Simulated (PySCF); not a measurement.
**C₄H₁₀AsB: a tour of settings**

Which settings matter for C₄H₁₀AsB (`[AsH2]BC1CCC1`)?

Computed with PySCF 2.14.0, with density-fitted response routines of our own, on a single molecule in the gas phase. Atoms are numbered from 0 throughout.

## Step 1: The molecule as given

16 atoms, charge 0, multiplicity 1; geometry from: GFN2-xTB.

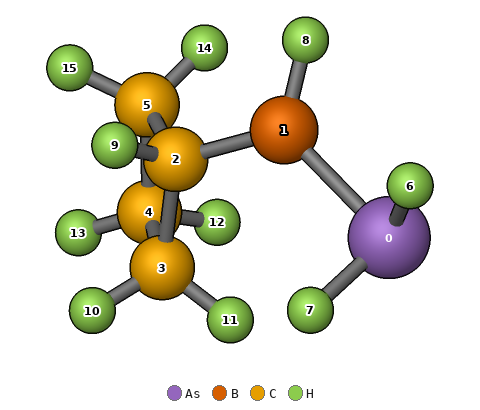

As it starts; arsenic purple, boron orange, carbon amber, hydrogen green, atoms numbered.

## Step 2: NMR shieldings: PBE0/pcSseg-1

Job settings and geometry (Å):

```
{"job": {"kind": "nmr", "xc": "PBE0", "basis": "pcSseg-1"}, "charge": 0, "multiplicity": 1}
As     2.546687    -1.267425    -0.073279
B      1.492121     0.426265     0.006337
C      0.042878     0.505231     0.601794
C     -0.820752    -0.774866     0.672530
C     -1.791425    -0.171425    -0.351318
C     -1.051062     1.170450    -0.275996
H      3.807682    -0.639859     0.440431
H      2.184352    -1.732144     1.307349
H      1.932135     1.405350    -0.476606
H      0.121775     1.001446     1.576813
H     -1.274008    -0.951579     1.646902
H     -0.318779    -1.691214     0.349593
H     -1.730395    -0.641201    -1.331580
H     -2.834385    -0.144246    -0.040213
H     -0.702928     1.563244    -1.230177
H     -1.611494     1.950915     0.235943
```

Method: GIAO PBE0/pcSseg-1 NMR shielding, non-relativistic, gas phase.

Launch:

```console
> OMP_NUM_THREADS=1 python probes_run.py task.json out
```

One launch serves the whole session: the jobs run in the order shown.

Output:

```text
coarse grid: 57952 points
cycle   1  E = -2418.3104549227  dE = -2.757e-01  |g| = 7.397e-01  |ddm| = 3.595e+00
cycle   2  E = -2418.2996985086  dE =  1.076e-02  |g| = 6.128e-01  |ddm| = 7.664e-01
cycle   3  E = -2418.3519348214  dE = -5.224e-02  |g| = 1.413e-01  |ddm| = 5.764e-01
cycle   4  E = -2418.3567165543  dE = -4.782e-03  |g| = 2.710e-02  |ddm| = 1.574e-01
cycle   5  E = -2418.3568584292  dE = -1.419e-04  |g| = 5.531e-03  |ddm| = 2.733e-02
cycle   6  E = -2418.3568643254  dE = -5.896e-06  |g| = 1.198e-03  |ddm| = 6.673e-03
final grid: 122840 points
cycle   7  E = -2418.3569347071  dE = -5.241e-09  |g| = 1.399e-03  |ddm| = 3.540e-03
cycle   8  E = -2418.3569344893  dE =  2.178e-07  |g| = 1.724e-03  |ddm| = 2.793e-03
cycle   9  E = -2418.3569351916  dE = -7.023e-07  |g| = 7.032e-05  |ddm| = 1.468e-03
cycle  10  E = -2418.3569351934  dE = -1.753e-09  |g| = 2.816e-05  |ddm| = 1.330e-04
cycle  11  E = -2418.3569351935  dE = -1.401e-10  |g| = 2.717e-06  |ddm| = 2.450e-05
converged SCF energy = -2418.3569351935

GIAO shielding tensors (ppm)
atom      isotropic    diamagn.    paramagn.     s11        s22        s33       span
  0 As    1799.082    2877.831   -1078.750   1651.053   1765.507   1980.686    329.633
  1 B       -9.388     189.461    -198.849   -114.374    -29.535    115.747    230.121
  2 C      145.930     250.892    -104.962    130.335    139.633    167.822     37.486
  3 C      157.066     248.798     -91.732    138.447    154.934    177.817     39.371
  4 C      167.448     250.492     -83.044    157.701    165.451    179.193     21.492
  5 C      159.445     249.056     -89.611    134.868    161.803    181.663     46.796
  6 H       28.766      28.506       0.260     21.660     23.453     41.185     19.525
  7 H       28.764      29.942      -1.178     20.836     25.845     39.612     18.776
  8 H       21.992      29.588      -7.596     13.006     25.787     27.183     14.176
  9 H       29.121      31.277      -2.156     25.815     27.828     33.720      7.906
 10 H       28.914      31.000      -2.086     25.798     27.735     33.209      7.411
 11 H       29.365      31.942      -2.577     25.064     28.900     34.131      9.067
 12 H       29.833      30.572      -0.740     26.787     27.789     34.923      8.136
 13 H       29.734      29.749      -0.015     26.338     26.790     36.074      9.736
 14 H       29.495      30.794      -1.299     26.373     27.249     34.864      8.491
 15 H       29.021      30.423      -1.403     25.943     26.863     34.256      8.312
```

Run time: 24 s. Hardware: 1 thread of Arm Neoverse V1, shared host; peak memory 0.81 GiB.

The references, computed at this level on geometries of the same kind, shield at (ppm): 1H TMS 31.72, 13C TMS 186.9, 11B BF3·OEt2 100.1, 75As AsH3 1989. Their shielding less the atom's gives the shift. The references are single molecules in the gas phase. Shifts against hydride references such as AlH4− lie on their own scale. Atoms listed in one row are averaged.

```
   atoms                          environment  σ (ppm)  δ (ppm)
      C2                   sp3 CH bonded to B    145.9     41.0
  C3, C5                    sp3 CH2 in a ring    158.3     28.7
      C4                    sp3 CH2 in a ring    167.4     19.5
      H8  hydrogen on a boron bonded to C, As    21.99     9.72
  H6, H7   hydrogen on an arsenic bonded to B    28.76     2.95
H10, H15     hydrogen on an sp3 CH2 in a ring    28.97     2.75
      H9    hydrogen on an sp3 CH bonded to B    29.12     2.60
H11, H14     hydrogen on an sp3 CH2 in a ring    29.43     2.29
     H13     hydrogen on an sp3 CH2 in a ring    29.73     1.98
     H12     hydrogen on an sp3 CH2 in a ring    29.83     1.88
     As0             arsenic bonded to B, 2 H     1799      190
      B1             boron bonded to C, As, H     -9.4    109.5
```

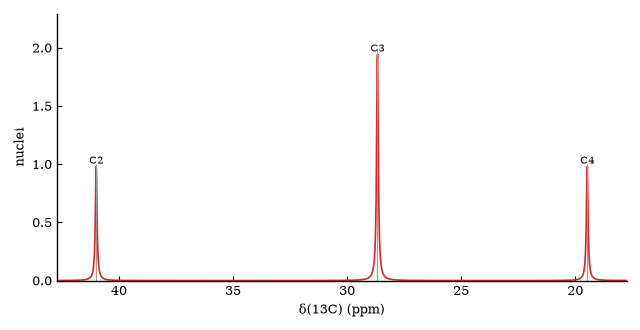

13C lines at the computed shifts, without couplings. Lines are broadened to a width of 0.09 ppm (Lorentzian).

The run also stored atomic charges by several schemes (e):

```
 atoms  Mulliken    IAO  Hirshfeld  ESP fit
   As0     -0.27   0.11       0.05    -0.19
    B1      0.31  -0.03       0.10     0.21
    C2     -0.50  -0.25      -0.10    -0.02
C3, C5     -0.17  -0.26      -0.07    -0.02
    C4     -0.23  -0.26      -0.07    -0.04
```

ESP fit charges:

As0 -0.19; B1 0.21; C2 -0.02; C3 0.00; C4 -0.04; C5 -0.05; H6 0.05; H7 0.02; H8 -0.10; H9 0.01; H10 0.02; H11 0.00; H12 0.03; H13 0.01; H14 0.02; H15 0.03

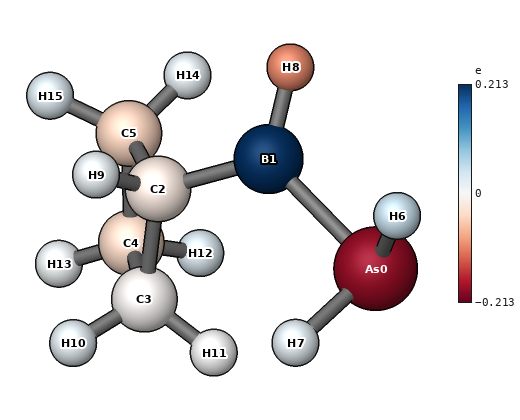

ESP fit charges, as colours on the atoms.

Mayer bond orders: As0–B1 1.10, B1–C2 0.95, C2–C3 1.03, C3–C4 1.05, C4–C5 1.05, C5–C2 1.02.

Ring of atoms C2, C3, C4, C5: NICS(0) 0.0, NICS(1) 0.2, NICS(1)zz 4.9 ppm (means of both faces). The ring holds saturated atoms, so no π current runs round it: these values come from its σ bonds, any local π bonds and neighbouring rings, and say nothing of aromaticity.

## Step 3: TDDFT and polarisability: PBE0/def2-SVPD

The job, as its differences from that of step 2:

```diff
@@ -1,2 +1,2 @@
-{"job": {"kind": "nmr", "xc": "PBE0", "basis": "pcSseg-1"}, "charge": 0, "multiplicity": 1}
+{"job": {"kind": "uv", "xc": "PBE0", "basis": "def2-SVPD", "nstates": 6, "ntriplets": 2}, "charge": 0, "multiplicity": 1}
 As     2.546687    -1.267425    -0.073279
```

With the program's defaults for keys left out, this is: TDDFT PBE0/def2-SVPD, vertical, gas phase, core orbitals frozen in the response.

Output:

```text
coarse grid: 57952 points
cycle   1  E = -2418.1888128937  dE = -2.237e-01  |g| = 3.621e-01  |ddm| = 5.942e+00
cycle   2  E = -2418.1786771738  dE =  1.014e-02  |g| = 4.136e-01  |ddm| = 1.250e+00
cycle   3  E = -2418.2222411964  dE = -4.356e-02  |g| = 5.434e-02  |ddm| = 6.593e-01
cycle   4  E = -2418.2229735857  dE = -7.324e-04  |g| = 8.490e-03  |ddm| = 1.634e-01
cycle   5  E = -2418.2229873335  dE = -1.375e-05  |g| = 4.291e-03  |ddm| = 2.257e-02
cycle   6  E = -2418.2229921770  dE = -4.843e-06  |g| = 5.536e-04  |ddm| = 9.215e-03
final grid: 122840 points
cycle   7  E = -2418.2230563526  dE = -1.653e-07  |g| = 6.295e-04  |ddm| = 1.447e-02
cycle   8  E = -2418.2230562990  dE =  5.366e-08  |g| = 7.778e-04  |ddm| = 2.464e-03
cycle   9  E = -2418.2230564464  dE = -1.474e-07  |g| = 3.884e-05  |ddm| = 1.286e-03
cycle  10  E = -2418.2230564468  dE = -4.211e-10  |g| = 1.106e-05  |ddm| = 1.116e-04
converged SCF energy = -2418.2230564468

Static polarisability (au): isotropic 92.121, principal 77.186 86.647 112.531

Singlet excitations
state   eV       nm        f      main configurations
  1   4.4754    277.0   0.04531   H->L 0.94
  2   5.3016    233.9   0.00222   H-1->L 0.96
  3   5.8958    210.3   0.05724   H-2->L 0.93
  4   6.1586    201.3   0.02597   H-3->L 0.89
  5   6.3698    194.6   0.02070   H->L+1 0.71, H->L+2 0.22
  6   6.4178    193.2   0.00710   H-4->L 0.81

Triplet excitations (Tamm-Dancoff, eV): 3.6786 4.8076
```

Run time: 34 s. Hardware: 1 thread of Arm Neoverse V1, shared host; peak memory 0.9 GiB.

Frontier orbitals and where they lie:

```
orbital     eV                       atoms
 HOMO−3  -8.77   C4 19 %, C3 19 %, C2 16 %
 HOMO−2  -8.55  As0 17 %, C2 14 %, C3 12 %
 HOMO−1  -8.30   C2 21 %, B1 18 %, C3 15 %
   HOMO  -7.20   As0 55 %, B1 18 %, C2 6 %
   LUMO  -1.43  B1 47 %, As0 16 %, C2 11 %
 LUMO+1   0.39  B1 29 %, As0 25 %, H6 14 %
 LUMO+2   0.62  As0 49 %, H7 21 %, B1 14 %
```

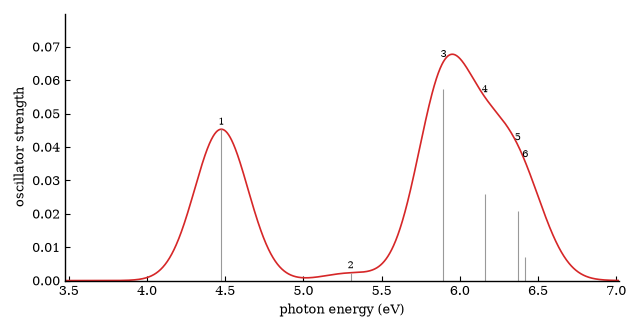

Absorption spectrum from the 6 singlet states computed; above the last one it falls off for lack of states. Lines are broadened to a width of 0.40 eV (Gaussian).

Further results of this job:

```
           property  computed
  dipole moment (D)      1.13
polarisability (Å³)     13.65
 HOMO–LUMO gap (eV)      5.77
      −ε(HOMO) (eV)      7.20
```

## Step 4: Spin-spin couplings: B97-2/6-311G**

The job, as its differences from that of step 3:

```diff
@@ -1,2 +1,2 @@
-{"job": {"kind": "uv", "xc": "PBE0", "basis": "def2-SVPD", "nstates": 6, "ntriplets": 2}, "charge": 0, "multiplicity": 1}
+{"job": {"kind": "j", "xc": "B97-2", "basis": "6-311G**", "scf": {"guess": "huckel", "conv": 1e-11}}, "charge": 0, "multiplicity": 1}
 As     2.546687    -1.267425    -0.073279
```

Method: B97-2/6-311G** indirect spin-spin coupling, non-relativistic, gas phase.

Output:

```text
final grid: 122840 points
cycle   1  E = -2417.2009650578  dE = -1.978e-01  |g| = 2.881e+00  |ddm| = 4.102e+00
cycle   2  E = -2397.3786668907  dE =  1.982e+01  |g| = 6.091e+00  |ddm| = 3.452e+01
cycle   3  E = -2417.6107376912  dE = -2.023e+01  |g| = 1.804e+00  |ddm| = 3.506e+01
cycle   4  E = -2419.4445722731  dE = -1.834e+00  |g| = 8.631e-01  |ddm| = 8.468e+00
cycle   5  E = -2419.6278694371  dE = -1.833e-01  |g| = 2.914e-01  |ddm| = 1.030e+00
cycle   6  E = -2419.6511840239  dE = -2.331e-02  |g| = 8.324e-02  |ddm| = 3.574e-01
cycle   7  E = -2419.6524952256  dE = -1.311e-03  |g| = 4.229e-02  |ddm| = 1.040e-01
cycle   8  E = -2419.6529038158  dE = -4.086e-04  |g| = 7.796e-03  |ddm| = 4.037e-02
cycle   9  E = -2419.6529187117  dE = -1.490e-05  |g| = 2.127e-03  |ddm| = 7.894e-03
cycle  10  E = -2419.6529197188  dE = -1.007e-06  |g| = 9.162e-04  |ddm| = 2.912e-03
cycle  11  E = -2419.6529199741  dE = -2.552e-07  |g| = 2.799e-04  |ddm| = 1.189e-03
cycle  12  E = -2419.6529200010  dE = -2.696e-08  |g| = 5.104e-05  |ddm| = 3.947e-04
cycle  13  E = -2419.6529200018  dE = -7.431e-10  |g| = 2.772e-05  |ddm| = 8.963e-05
cycle  14  E = -2419.6529200020  dE = -2.119e-10  |g| = 5.247e-06  |ddm| = 2.885e-05
cycle  15  E = -2419.6529200020  dE = -7.276e-12  |g| = 2.370e-06  |ddm| = 7.064e-06
converged SCF energy = -2419.6529200020

Indirect spin-spin couplings (Hz)
  i      j    bonds     total        FC       PSO       DSO        SD
  1 B    2 C    1     53.018    54.970    -2.492     0.334     0.206
  1 B    3 C    2     -1.862    -1.601    -0.244     0.055    -0.072
  1 B    4 C    3      1.895     1.860     0.052    -0.012    -0.004
  1 B    5 C    2     -1.758    -1.519    -0.172     0.056    -0.123
  1 B    6 H    2     -2.705    -2.176    -0.412    -0.138     0.022
  1 B    7 H    2     -3.682    -3.097    -0.434    -0.179     0.028
  1 B    8 H    1    125.972   126.442    -1.933     1.129     0.334
  1 B    9 H    2      0.100    -0.246    -0.061     0.152     0.256
  1 B   10 H    3      4.433     4.448     0.251    -0.286     0.020
  1 B   11 H    3      6.808     6.847    -0.349     0.321    -0.011
  1 B   13 H    4      0.331     0.291     0.414    -0.382     0.007
  1 B   14 H    3      6.375     6.242    -0.228     0.359     0.001
  1 B   15 H    3      4.276     4.258     0.275    -0.263     0.006
  2 C    3 C    1     27.857    26.643     0.961     0.253         -
  2 C    4 C    2     -7.266    -7.162    -0.160     0.057         -
  2 C    5 C    1     25.698    24.385     1.071     0.242         -
  2 C    6 H    3      3.150     3.408     0.053    -0.311         -
  2 C    7 H    3      2.360     2.289    -0.190     0.261         -
  2 C    8 H    2      2.020     2.344    -0.435     0.112         -
  2 C    9 H    1    108.873   106.703     1.045     1.126         -
  2 C   10 H    2     -3.708    -3.935     0.307    -0.080         -
  2 C   11 H    2     -2.032    -2.341     0.317    -0.008         -
  2 C   12 H    3      1.086     1.149     0.159    -0.222         -
  2 C   13 H    3      5.503     5.628     0.248    -0.373         -
  2 C   14 H    2     -2.053    -2.323     0.357    -0.087         -
  2 C   15 H    2     -3.627    -3.845     0.318    -0.099         -
  3 C    4 C    1     29.498    28.387     0.891     0.219         -
  3 C    5 C    2     -6.513    -6.309    -0.249     0.045         -
  3 C    6 H    4      2.084     2.405     0.139    -0.460         -
  3 C    7 H    4      0.567     0.367    -0.173     0.373         -
  3 C    8 H    3      6.333     6.407     0.167    -0.242         -
  3 C    9 H    2     -4.741    -5.001     0.314    -0.054         -
  3 C   10 H    1    121.825   120.156     0.732     0.937         -
  3 C   11 H    1    120.740   119.016     0.684     1.040         -
  3 C   12 H    2     -3.607    -3.793     0.321    -0.135         -
  3 C   13 H    2     -3.247    -3.415     0.350    -0.182         -
  3 C   14 H    3      4.684     4.840     0.232    -0.389         -
  3 C   15 H    3      1.594     1.719     0.154    -0.279         -
  4 C    5 C    1     29.812    28.720     0.880     0.211         -
  4 C    8 H    4     -0.315    -0.301     0.161    -0.175         -
  4 C    9 H    3      3.304     3.449     0.205    -0.350         -
  4 C   10 H    2     -3.641    -3.824     0.344    -0.161         -
  4 C   11 H    2     -3.487    -3.689     0.320    -0.118         -
  4 C   12 H    1    120.939   119.249     0.798     0.893         -
  4 C   13 H    1    122.655   121.012     0.781     0.862         -
  4 C   14 H    2     -3.493    -3.644     0.335    -0.185         -
  4 C   15 H    2     -3.517    -3.688     0.352    -0.181         -
  5 C    6 H    4     -0.248    -0.084     0.142    -0.305         -
  5 C    8 H    3      4.977     4.928    -0.070     0.119         -
  5 C    9 H    2     -5.651    -5.914     0.331    -0.068         -
  5 C   10 H    3      1.506     1.634     0.156    -0.284         -
  5 C   11 H    3      4.829     4.959     0.229    -0.358         -
  5 C   12 H    2     -3.468    -3.625     0.317    -0.160         -
  5 C   13 H    2     -3.132    -3.288     0.360    -0.204         -
  5 C   14 H    1    122.623   121.050     0.675     0.899         -
  5 C   15 H    1    122.935   121.353     0.703     0.879         -
  6 H    7 H    2     -8.567    -8.145     0.599    -1.022         -
  6 H    8 H    3      2.978     2.650    -0.153     0.481         -
  6 H    9 H    4      2.566     2.877     0.264    -0.575         -
  6 H   10 H    5     -0.901    -0.097     0.666    -1.470         -
  6 H   11 H    5     -1.711     0.285     0.736    -2.731         -
  6 H   12 H    6     -0.947    -0.023     0.616    -1.539         -
  6 H   13 H    6     -0.429     0.196     0.789    -1.414         -
  6 H   14 H    5     -0.462     0.074     0.441    -0.977         -
  6 H   15 H    5     -0.474    -0.065     0.648    -1.058         -
  7 H    8 H    3      4.668     6.045     0.934    -2.311         -
  7 H    9 H    4      1.698     1.142    -0.278     0.835         -
  7 H   10 H    5      0.618    -0.065    -0.316     0.999         -
  7 H   11 H    5      1.175    -0.017    -1.400     2.592         -
  7 H   14 H    5     -0.411    -0.008     0.641    -1.045         -
  8 H    9 H    3     -0.446    -0.644     0.480    -0.282         -
  8 H   11 H    4     -0.273    -0.028     0.723    -0.968         -
  8 H   13 H    5     -0.183    -0.066     1.042    -1.159         -
  8 H   14 H    4      0.316    -0.107    -0.853     1.276         -
  9 H   10 H    3      9.654     9.409    -0.293     0.538         -
  9 H   11 H    3      4.771     4.839     1.666    -1.733         -
  9 H   12 H    4     -1.975    -1.648     1.852    -2.179         -
  9 H   13 H    4      0.178     0.372     1.006    -1.199         -
  9 H   14 H    3      5.187     5.374     1.709    -1.896         -
  9 H   15 H    3     11.607    11.398    -0.302     0.511         -
 10 H   11 H    2    -10.337   -10.521     2.032    -1.848         -
 10 H   12 H    3      6.210     6.507     2.010    -2.307         -
 10 H   13 H    3      8.629     8.522    -0.051     0.157         -
 10 H   14 H    4     -1.091    -0.748     1.869    -2.211         -
 10 H   15 H    4     -0.314    -0.189     0.522    -0.647         -
 11 H   12 H    3      9.007     8.722    -0.186     0.471         -
 11 H   13 H    3      3.139     3.310     1.657    -1.828         -
 11 H   14 H    4      0.896     1.021     1.096    -1.221         -
 11 H   15 H    4     -1.076    -0.798     1.834    -2.112         -
 12 H   13 H    2    -10.847   -10.772     2.241    -2.316         -
 12 H   14 H    3      8.956     8.823    -0.097     0.230         -
 12 H   15 H    3      6.505     6.839     2.029    -2.363         -
 13 H   14 H    3      2.995     3.284     1.727    -2.017         -
 13 H   15 H    3      8.362     8.293    -0.021     0.090         -
 14 H   15 H    2    -10.742   -10.686     2.171    -2.227         -
```

Run time: 49 s. Hardware: 1 thread of Arm Neoverse V1, shared host; peak memory 0.87 GiB.

The basis is not made for couplings: without tight functions at the nuclei these values are rough.

Beyond four bonds or across contacts, the largest of 1 Hz or more: H6–H11 -1.7 Hz, H7–H11 1.2 Hz.

A choice of the couplings up to four bonds, sorted by the number of bonds, with means over like pairs; isotopes 11B, 13C, 1H:

```
   pair  bonds  J (Hz)  Fermi contact (Hz)  dihedral (°)
  B1–H8      1   126.0               126.4             –
 C4–H13      1   122.7               121.0             –
 C3–H10      1   122.4               120.8             –
 C3–H11      1   121.7               120.0             –
 C4–H12      1   120.9               119.2             –
  C2–H9      1   108.9               106.7             –
  B1–C2      1    53.0                55.0             –
  C3–C4      1    29.7                28.6             –
  C2–C3      1    26.8                25.5             –
H12–H13      2   -10.8               -10.8             –
H10–H11      2   -10.5               -10.6             –
  H6–H7      2    -8.6                -8.1             –
  C2–C4      2    -7.3                -7.2             –
  C3–C5      2    -6.5                -6.3             –
  C3–H9      2    -5.2                -5.5             –
 C2–H10      2    -3.7                -3.9             –
 C4–H10      2    -3.6                -3.8             –
 C3–H12      2    -3.5                -3.7             –
 H9–H10      3    10.6                10.4             4
H11–H12      3     9.0                 8.8           -10
H10–H13      3     8.5                 8.4            -9
 B1–H11      3     6.6                 6.5             4
H10–H12      3     6.4                 6.7          -136
  C3–H8      3     5.7                 5.7             –
 C2–H13      3     5.5                 5.6             –
 H9–H11      3     5.0                 5.1          -122
 C3–H14      3     4.8                 4.9             –
  H6–H9      4     2.1                 2.0             –
 H9–H12      4    -2.0                -1.6             –
H10–H14      4    -1.1                -0.8             –
```

The spin-dipole term was solved for some atoms only; pairs without it lack that part.

The response was solved for the nuclei of B, C, H alone, so couplings that need other nuclei can be missing.

Quadrupole couplings from the field gradients of the same density:

```
atom  isotope  eQq/h (MHz)     η
 As0     75As       -164.0  0.56
  B1      11B        5.168  0.24
```

Joined with the shifts from before (PBE0/pcSseg-1, unscaled), the couplings predict the line list below for 500 MHz. Couplings to quadrupolar nuclei are left out.

1H NMR δ 9.72 (br, 1H), 2.95 (m, 2H), 2.75 (m, 2H), 2.60 (m, 1H), 2.29 (m, 2H), 1.98 (dtt, J = 10.8, 8.5, 3.1 Hz, 1H), 1.88 (m, 1H).

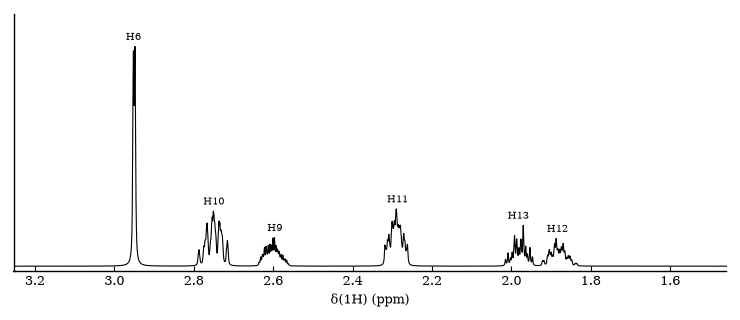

Simulated proton spectrum at 500 MHz, by exact diagonalisation of each spin system; lines 1.2 Hz wide, exchangeable protons uncoupled, protons on B, Al or Ga left out.

[end of part 1 of 2]
